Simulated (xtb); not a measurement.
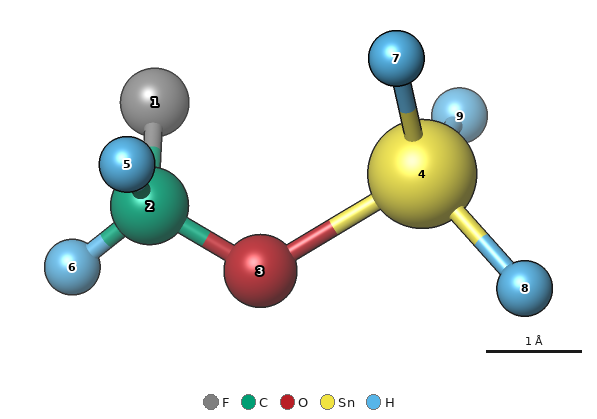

Fig. 1: The structure as given in the input (ball-and-stick view, seen at a tilt; atoms are numbered from 1 in the order of the input). Sticks mark near contacts.

**Run report: CH$_{5}$FOSn, geometry relaxation (part 1 of 4)**

The run: geometry relaxation of CH$_{5}$FOSn. Method and program: GFN2-xTB (xtb 6.7.1).

The geometry comes from this level: PBE0-D4/def2-TZVP.

Input file (mol.xyz)
```
9

F     -0.59680000     1.75420000     0.03150000
C     -1.29150000     0.56610000     0.27780000
O     -0.73600000    -0.46340000    -0.40500000
Sn     1.23930000    -0.70150000    -0.31970000
H     -1.25880000     0.43400000     1.36930000
H     -2.31910000     0.72460000    -0.06610000
H      1.69010000    -0.39030000     1.29480000
H      1.40780000    -2.33310000    -0.76530000
H      1.95350000     0.36310000    -1.43440000
```

Launch command:
```bash
xtb mol.xyz --ohess vtight --gfn 2 > mol.out
```

Output
```
* xtb version 6.7.1
   ID    Z sym.   atoms
    1    9 F      1
    2    6 C      2
    3    8 O      3
    4   50 Sn     4
    5    1 H      5-9

           -------------------------------------------------
          |                Calculation Setup                |
           -------------------------------------------------

          program call               : xtb mol.xyz --ohess vtight --gfn 2
          coordinate file            : mol.xyz
          omp threads                :                     1

           -------------------------------------------------
          |                 G F N 2 - x T B                 |
           -------------------------------------------------

      * Hamiltonian:
        H0-scaling (s, p, d)           1.850000    2.230000    2.230000
        zeta-weighting                 0.500000
      * Dispersion:
        s8                             2.700000
        a1                             0.520000
        a2                             5.000000
        s9                             5.000000
      * Repulsion:
        kExp                           1.500000    1.000000
        rExp                           1.000000
      * Coulomb:
        alpha                          2.000000
        third order                    shell-resolved
        anisotropic                    true
        a3                             3.000000
        a5                             4.000000
        cn-shift                       1.200000
        cn-exp                         4.000000
        max-rad                        5.000000

          ...................................................
          :                      SETUP                      :
          :.................................................:
          :  # basis functions                  27          :
          :  # atomic orbitals                  26          :
          :  # shells                           14          :
          :  # electrons                        26          :
          :  max. iterations                   250          :
          :  Hamiltonian                  GFN2-xTB          :
          :  restarted?                      false          :
          :  GBSA solvation                  false          :
          :  PC potential                    false          :
          :  electronic temp.          300.0000000     K    :
          :  accuracy                    1.0000000          :
          :  -> integral cutoff          0.2500000E+02      :
          :  -> integral neglect         0.1000000E-07      :
          :  -> SCF convergence          0.1000000E-05 Eh   :
          :  -> wf. convergence          0.1000000E-03 e    :
          :  Broyden damping             0.4000000          :
          :  net charge                          0          :
          :  unpaired electrons                  0          :
          ...................................................

 iter      E             dE          RMSdq      gap      omega  full diag
   1    -15.4511950 -0.154512E+02  0.664E+00    3.93       0.0  T
   2    -15.5444408 -0.932457E-01  0.130E+01    6.31       1.0  T
   3    -15.5316691  0.127717E-01  0.135E+01    6.35       1.0  T
   4    -15.6158767 -0.842076E-01  0.120E+00    5.63       1.0  T
   5    -15.6235509 -0.767430E-02  0.379E-01    5.62       1.0  T
   6    -15.6237538 -0.202837E-03  0.166E-01    5.68       1.0  T
   7    -15.6237886 -0.347867E-04  0.785E-02    5.67       1.0  T
   8    -15.6237905 -0.195480E-05  0.199E-02    5.68       1.7  T
   9    -15.6237909 -0.337041E-06  0.418E-03    5.67       8.0  T
  10    -15.6237909 -0.127317E-07  0.210E-03    5.67      15.9  T
  11    -15.6237909 -0.253329E-08  0.108E-03    5.67      30.9  T
  12    -15.6237909 -0.456970E-09  0.145E-04    5.67     229.4  T
  13    -15.6237909 -0.154365E-10  0.538E-05    5.67     619.7  T

   *** convergence criteria satisfied after 13 iterations ***

         #    Occupation            Energy/Eh            Energy/eV
      -------------------------------------------------------------
         1        2.0000           -0.8160873             -22.2069
       ...           ...                  ...                  ...
         7        2.0000           -0.5591384             -15.2149
         8        2.0000           -0.4905292             -13.3480
         9        2.0000           -0.4832660             -13.1503
        10        2.0000           -0.4712095             -12.8223
        11        2.0000           -0.4621978             -12.5770
        12        2.0000           -0.4529394             -12.3251
        13        2.0000           -0.4290154             -11.6741 (HOMO)
        14                         -0.2205939              -6.0027 (LUMO)
        15                         -0.1747577              -4.7554
        16                         -0.1689872              -4.5984
        17                         -0.1609163              -4.3788
        18                         -0.0821708              -2.2360
       ...                                ...                  ...
        26                          0.6082002              16.5500
      -------------------------------------------------------------
                  HL-Gap            0.2084215 Eh            5.6714 eV
             Fermi-level           -0.3248046 Eh           -8.8384 eV

 SCC (total)                   0 d,  0 h,  0 min,  0.004 sec
 SCC setup                      ...        0 min,  0.000 sec (  1.677%)
 Dispersion                     ...        0 min,  0.000 sec (  0.809%)
 classical contributions        ...        0 min,  0.000 sec (  0.336%)
 integral evaluation            ...        0 min,  0.001 sec ( 15.838%)
 iterations                     ...        0 min,  0.002 sec ( 52.726%)
 molecular gradient             ...        0 min,  0.001 sec ( 26.921%)
 printout                       ...        0 min,  0.000 sec (  1.515%)

         :::::::::::::::::::::::::::::::::::::::::::::::::::::
         ::                     SUMMARY                     ::
         :::::::::::::::::::::::::::::::::::::::::::::::::::::
         :: total energy             -15.564229946248 Eh    ::
         :: gradient norm              0.023017576682 Eh/a0 ::
         :: HOMO-LUMO gap              5.671439016310 eV    ::
         ::.................................................::
         :: SCC energy               -15.623788228763 Eh    ::
         :: -> isotropic ES            0.043374359204 Eh    ::
         :: -> anisotropic ES         -0.004849946894 Eh    ::
         :: -> anisotropic XC         -0.004568438352 Eh    ::
         :: -> dispersion             -0.004220333596 Eh    ::
         :: repulsion energy           0.059558282515 Eh    ::
         :: add. restraining           0.000000000000 Eh    ::
         :: total charge               0.000000000000 e     ::
         :::::::::::::::::::::::::::::::::::::::::::::::::::::

      -----------------------------------------------------------
     |                   =====================                   |
     |                        A N C O P T                        |
     |                   =====================                   |
     |               Approximate Normal Coordinate               |
     |                Rational Function Optimizer                |
      -----------------------------------------------------------
      -----------------------------------------------------------
     |                   =====================                   |
     |                        A N C O P T                        |
     |                   =====================                   |
     |               Approximate Normal Coordinate               |
     |                Rational Function Optimizer                |
      -----------------------------------------------------------

          ...................................................
          :                      SETUP                      :
          :.................................................:
          :   optimization level         verytight          :
          :   max. optcycles                   200          :
          :   ANC micro-cycles                  20          :
          :   degrees of freedom                21          :
          :.................................................:
          :   RF solver                   davidson          :
          :   write xtbopt.log                true          :
          :   linear?                        false          :
          :   energy convergence         0.1000000E-06 Eh   :
          :   grad. convergence          0.2000000E-03 Eh/α :
          :   maxmium RF displ.          1.0000000          :
          :   Hlow (freq-cutoff)         0.1000000E-01      :
          :   Hmax (freq-cutoff)         5.0000000          :
          :   S6 in model hess.         20.0000000          :
          ...................................................

generating ANC from exact Hessian ...
Using Lindh-Hessian (1995)
 Shifting diagonal of input Hessian by    8.8595004749234853E-003
 Lowest  eigenvalues of input Hessian
    0.000000    0.000000    0.000000    0.000000    0.000000    0.000000
    0.010000    0.010796    0.011077    0.011198    0.011516    0.012268
    0.016860    0.022268    0.088507    0.122057    0.128929    0.151621
 Highest eigenvalues
    0.219289    0.416900    0.556003    1.130840    1.328762    1.640529

........................................................................
.............................. CYCLE    1 ..............................
........................................................................

 iter      E             dE          RMSdq      gap      omega  full diag
   1    -15.6237909 -0.156238E+02  0.140E-05    5.67       0.0  T
   2    -15.6237909 -0.959233E-13  0.820E-06    5.67    4067.4  T
   3    -15.6237909 -0.177636E-14  0.692E-06    5.67    4815.1  T
     SCC iter.                  ...        0 min,  0.001 sec
     gradient                   ...        0 min,  0.001 sec
 * total energy  :   -15.5642299 Eh     change       -0.1717737E-11 Eh
   gradient norm :     0.0230150 Eh/α   predicted     0.0000000E+00 (-100.00%)
   displ. norm   :     0.2409929 α      lambda       -0.2624395E-02
   maximum displ.:     0.1171571 α      in ANC's #4, #8, #6, ...

........................................................................
.............................. CYCLE    2 ..............................
........................................................................

 iter      E             dE          RMSdq      gap      omega  full diag
   1    -15.6282290 -0.156282E+02  0.858E-01    5.76       0.0  T
   2    -15.6284829 -0.253876E-03  0.495E-01    5.62       1.0  T
   3    -15.6284852 -0.229293E-05  0.267E-01    5.62       1.0  T
   4    -15.6284997 -0.145762E-04  0.796E-02    5.57       1.0  T
   5    -15.6285140 -0.142985E-04  0.495E-02    5.60       1.0  T
   6    -15.6285154 -0.135640E-05  0.173E-02    5.60       1.9  T
   7    -15.6285155 -0.135514E-06  0.648E-03    5.60       5.1  T
   8    -15.6285155 -0.138097E-07  0.184E-03    5.60      18.1  T
   9    -15.6285156 -0.218856E-08  0.246E-04    5.60     135.3  T
  10    -15.6285156 -0.527987E-10  0.134E-04    5.60     248.6  T
     SCC iter.                  ...        0 min,  0.001 sec
     gradient                   ...        0 min,  0.001 sec
 * total energy  :   -15.5655243 Eh     change       -0.1294349E-02 Eh
   gradient norm :     0.0095784 Eh/α   predicted    -0.1388407E-02 (   7.27%)
   displ. norm   :     0.2426895 α      lambda       -0.9476255E-03
   maximum displ.:     0.1447315 α      in ANC's #2, #4, #7, ...

........................................................................
.............................. CYCLE    3 ..............................
........................................................................

 iter      E             dE          RMSdq      gap      omega  full diag
   1    -15.6315670 -0.156316E+02  0.720E-01    6.02       0.0  T
   2    -15.6315884 -0.213962E-04  0.426E-01    6.05       1.0  T
   3    -15.6315758  0.125595E-04  0.115E-01    6.05       1.0  T
   4    -15.6315908 -0.149959E-04  0.743E-02    6.07       1.0  T
   5    -15.6315944 -0.353912E-05  0.341E-02    6.07       1.0  T
   6    -15.6315949 -0.485953E-06  0.653E-03    6.06       5.1  T
   7    -15.6315949 -0.363135E-07  0.203E-03    6.06      16.5  T
   8    -15.6315949 -0.145810E-08  0.602E-04    6.06      55.4  T
   9    -15.6315949 -0.133895E-09  0.119E-04    6.06     280.1  T
     SCC iter.                  ...        0 min,  0.001 sec
     gradient                   ...        0 min,  0.001 sec
 * total energy  :   -15.5658658 Eh     change       -0.3415435E-03 Eh
   gradient norm :     0.0065444 Eh/α   predicted    -0.5017204E-03 (  46.90%)
   displ. norm   :     0.1213528 α      lambda       -0.3387115E-03
   maximum displ.:     0.0701078 α      in ANC's #1, #3, #5, ...

........................................................................
.............................. CYCLE    4 ..............................
........................................................................

 iter      E             dE          RMSdq      gap      omega  full diag
   1    -15.6307033 -0.156307E+02  0.247E-01    5.95       0.0  T
   2    -15.6307093 -0.602313E-05  0.151E-01    5.96       1.0  T
   3    -15.6307063  0.306387E-05  0.568E-02    5.95       1.0  T
   4    -15.6307108 -0.455663E-05  0.142E-02    5.96       2.3  T
   5    -15.6307110 -0.229681E-06  0.504E-03    5.96       6.6  T
   6    -15.6307111 -0.152742E-07  0.212E-03    5.96      15.7  T
   7    -15.6307111  0.765690E-09  0.195E-03    5.96      17.1  T
   8    -15.6307111 -0.218013E-08  0.851E-04    5.96      39.2  T
   9    -15.6307111 -0.464961E-09  0.959E-05    5.96     347.6  T
     SCC iter.                  ...        0 min,  0.001 sec
     gradient                   ...        0 min,  0.001 sec
 * total energy  :   -15.5661079 Eh     change       -0.2420467E-03 Eh
   gradient norm :     0.0031116 Eh/α   predicted    -0.1718483E-03 ( -29.00%)
   displ. norm   :     0.2259895 α      lambda       -0.3316742E-03
   maximum displ.:     0.1295659 α      in ANC's #1, #8, #3, ...

........................................................................
.............................. CYCLE    5 ..............................
........................................................................

 iter      E             dE          RMSdq      gap      omega  full diag
   1    -15.6290347 -0.156290E+02  0.354E-01    5.76       0.0  T
   2    -15.6290434 -0.876907E-05  0.225E-01    5.75       1.0  T
   3    -15.6290441 -0.694235E-06  0.235E-02    5.74       1.4  T
   4    -15.6290442 -0.738859E-07  0.196E-02    5.75       1.7  T
   5    -15.6290447 -0.480434E-06  0.789E-03    5.75       4.2  T
   6    -15.6290447 -0.381581E-07  0.321E-03    5.75      10.4  T
   7    -15.6290447 -0.673045E-08  0.125E-03    5.75      26.6  T
   8    -15.6290447 -0.443862E-09  0.491E-04    5.75      68.0  T
   9    -15.6290447 -0.979785E-10  0.114E-04    5.75     291.9  T
     SCC iter.                  ...        0 min,  0.001 sec
     gradient                   ...        0 min,  0.001 sec
 * total energy  :   -15.5662738 Eh     change       -0.1658726E-03 Eh
   gradient norm :     0.0054972 Eh/α   predicted    -0.1743079E-03 (   5.09%)
   displ. norm   :     0.1385048 α      lambda       -0.1495067E-03
   maximum displ.:     0.0796356 α      in ANC's #1, #5, #2, ...

........................................................................
.............................. CYCLE    6 ..............................
........................................................................

 iter      E             dE          RMSdq      gap      omega  full diag
   1    -15.6295255 -0.156295E+02  0.294E-01    5.82       0.0  T
   2    -15.6295301 -0.461947E-05  0.169E-01    5.83       1.0  T
   3    -15.6295279  0.226662E-05  0.586E-02    5.83       1.0  T
   4    -15.6295307 -0.287530E-05  0.172E-02    5.84       1.9  T
   5    -15.6295311 -0.333836E-06  0.337E-03    5.84       9.9  T
   6    -15.6295311  0.100565E-08  0.178E-03    5.84      18.7  T
   7    -15.6295311 -0.293642E-08  0.331E-04    5.84     100.7  T
   8    -15.6295311 -0.177742E-10  0.229E-04    5.84     145.7  T
     SCC iter.                  ...        0 min,  0.001 sec
     gradient                   ...        0 min,  0.001 sec
 * total energy  :   -15.5663553 Eh     change       -0.8149868E-04 Eh
   gradient norm :     0.0052367 Eh/α   predicted    -0.7618689E-04 (  -6.52%)
   displ. norm   :     0.0778987 α      lambda       -0.9132613E-04
   maximum displ.:     0.0499895 α      in ANC's #1, #5, #3, ...

........................................................................
.............................. CYCLE    7 ..............................
........................................................................
```

Timing: the xtb run behind this (9 atoms in its input) needed 0.23 s (wall time) on one thread of Intel Xeon Platinum 8488C (Sapphire Rapids). The host was shared with other jobs, which can slow a run.
